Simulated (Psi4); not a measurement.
# BiF3 (SMILES [F][Bi]([F])[F]) at MP3/def2-SVPD (core potential)

Aim: the energy change on altering one bond length of BiF3 at MP3/def2-SVPD (core potential), from 2 runs. 

The results are computed with Psi4 1.11.

## 1. The molecule

The species is BiF3 (4 atoms), typed as a singlet with charge 0. As SMILES, `[F][Bi]([F])[F]`. The shape comes from GFN2-xTB, which is rough for such elements, and wasn't checked as a minimum.

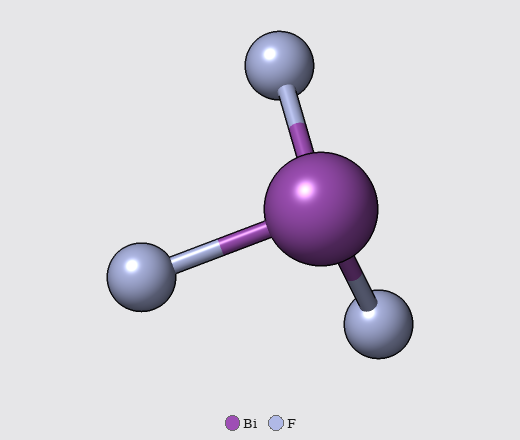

Viewed from a chosen angle; bismuth purple, fluorine light blue.

## 2. A single-point energy at MP3/def2-SVPD (core potential)

The input, job.inp:

```
memory 1.6 GB

molecule mol {
  Bi    -0.005540     0.005290     0.834090
  F      1.689960    -0.029630    -0.267590
  F     -0.818300     1.475690    -0.291880
  F     -0.866120    -1.451360    -0.274610
  symmetry c1
  no_reorient
  no_com
}

set basis def2-SVPD
set puream true
set e_convergence 1e-09
set d_convergence 1e-08
set scf_type pk
set num_frozen_docc 7
set mp_type conv

E, wfn = energy('mp3', return_wfn=True)
```

Run with:

```bash
$ psi4 job.inp job.out -n 1
```

job.out (excerpt; [...] marks lines left out):

```text
[...]
    !!!  WARNING: ECP capability is in beta. Please check occupations closely.  !!!
[...]
  Running in c1 symmetry.
[...]
  Nuclear repulsion =  206.428678935538358
[...]
  Multiplicity = 1
[...]
  Nalpha       = 25
  Nbeta        = 25
[...]
   @RHF iter   1:  -511.54379093875741   -2.67388e+00   6.41419e-03 ADIIS/DIIS
[...]
   @RHF iter  11:  -511.70402932550292   -3.46745e-12   4.91383e-09 DIIS
[...]
	SCS-MP2 Total Energy (a.u.)        :  -512.40545645282293
	SOS-MP2 Total Energy (a.u.)        :  -512.38887190565413
[...]
	SOS-PI-MP2 Total Energy (a.u.)     :  -512.44155210412737
[...]
	MP2 Total Energy (a.u.)            :  -512.43862554716077
[...]
	SCS-MP3 Total Energy (a.u.)        :  -512.40078507446799
[...]
	MP3 Total Energy (a.u.)            :  -512.41994003374100
[...]
```

It took 11 s on 1 thread of Intel Xeon Platinum 8488C (Sapphire Rapids), shared host; peak memory 0.82 GiB.

## 3. The distorted shape at the same level

The input, input.json:

```json
{
 "schema_name": "qcschema_input",
 "schema_version": 1,
 "molecule": {
  "schema_name": "qcschema_molecule",
  "schema_version": 2,
  "symbols": ["Bi", "F", "F", "F"],
  "geometry": [-0.49102833, 0.01989504, 1.88845434, 3.19356156, -0.05599259, -0.50567181, -2.02692213, 2.79854833, -0.23932059, -2.11728883, -2.73277452, -0.20668502],
  "molecular_charge": 0,
  "molecular_multiplicity": 1,
  "fix_symmetry": "c1",
  "fix_com": true,
  "fix_orientation": true
 },
 "driver": "energy",
 "model": {
  "method": "mp3",
  "basis": "def2-SVPD"
 },
 "keywords": {
  "puream": true,
  "e_convergence": 1e-09,
  "d_convergence": 1e-08,
  "scf_type": "pk",
  "num_frozen_docc": 7,
  "mp_type": "conv"
 }
}
```

Run with:

```bash
$ psi4 --qcschema input.json -n 1 --memory 1600MB
```

stdout (excerpt; [...] marks lines left out):

```text
[...]
    !!!  WARNING: ECP capability is in beta. Please check occupations closely.  !!!
[...]
  Running in c1 symmetry.
[...]
  Nuclear repulsion =  197.259597828126488
[...]
  Multiplicity = 1
[...]
  Nalpha       = 25
  Nbeta        = 25
[...]
    Number of basis functions: 101
[...]
   @RHF iter   3:  -511.67286931134936   -8.93186e-02   4.17443e-04 DIIS/ADIIS
[...]
   @RHF iter  12:  -511.67435036053263   -1.76215e-11   1.41591e-08 DIIS
[...]
	SCS-MP2 Total Energy (a.u.)        :  -512.38396619240791
	SOS-MP2 Total Energy (a.u.)        :  -512.36749442110272
[...]
	SOS-PI-MP2 Total Energy (a.u.)     :  -512.42081319499255
[...]
	MP2 Total Energy (a.u.)            :  -512.41690973501829
[...]
	SCS-MP3 Total Energy (a.u.)        :  -512.37833883242422
[...]
	MP3 Total Energy (a.u.)            :  -512.39440029508341
[...]
```

The result, in JSON:

```text
{
 "driver": "energy",
 "model": {
  "method": "mp3",
  "basis": "def2-SVPD"
 },
 "success": true,
 "return_result": -512.3944002950834,
 "properties": {
  "calcinfo_nbasis": 101,
  "calcinfo_nmo": 101,
  "calcinfo_nalpha": 25,
  "calcinfo_nbeta": 25,
  "calcinfo_natom": 4,
  "nuclear_repulsion_energy": 197.2595978281265,
  "return_energy": -512.3944002950834,
  "scf_one_electron_energy": -1184.112729946108,
  "scf_two_electron_energy": 475.17878175744653,
  "scf_dipole_moment": [-0.6936333271087385, 0.03029433396868164, 2.9520984210614856],
  "scf_total_energy": -511.6743503605349,
  "scf_iterations": 13,
  "mp2_same_spin_correlation_energy": -0.20937163558507868,
  "mp2_opposite_spin_correlation_energy": -0.5331877388983158,
  "mp2_singles_energy": 0.0,
  "mp2_doubles_energy": -0.7425593744833946,
  "mp2_correlation_energy": -0.7425593744833918,
  "mp2_total_energy": -512.4169097350183
 }
}
```

It took 11 s on 1 thread of Intel Xeon Platinum 8488C (Sapphire Rapids), shared host; peak memory 0.82 GiB.

## 4. Summary of results

At MP3/def2-SVPD (core potential), 7 core orbitals frozen:

| quantity | value |
| --- | --- |
| first shape: total energy | -512.41994 Eh |
| first shape: HOMO energy (Hartree–Fock orbitals) | -13.90 eV |
| first shape: LUMO energy (Hartree–Fock orbitals) | 0.52 eV |
| first shape: HOMO–LUMO gap (Hartree–Fock orbitals) | 14.42 eV |
| first shape: correlation energy (7 core orbitals frozen) | -715.9 mEh |
| distorted shape: total energy | -512.39440 Eh |
| distorted shape: HOMO energy (Hartree–Fock orbitals) | -13.94 eV |
| distorted shape: LUMO energy (Hartree–Fock orbitals) | -0.45 eV |
| distorted shape: HOMO–LUMO gap (Hartree–Fock orbitals) | 13.49 eV |
| distorted shape: correlation energy (7 core orbitals frozen) | -720.0 mEh |
| energy change with the Bi1–F2 bond stretched from 2.022 to 2.326 Å | 0.695 eV |

What this shows: With the Bi1–F2 bond stretched from 2.022 to 2.326 Å the energy rises by 0.69 eV (16.0 kcal/mol). The first shape isn't relaxed at this level, so the change isn't measured from a minimum.
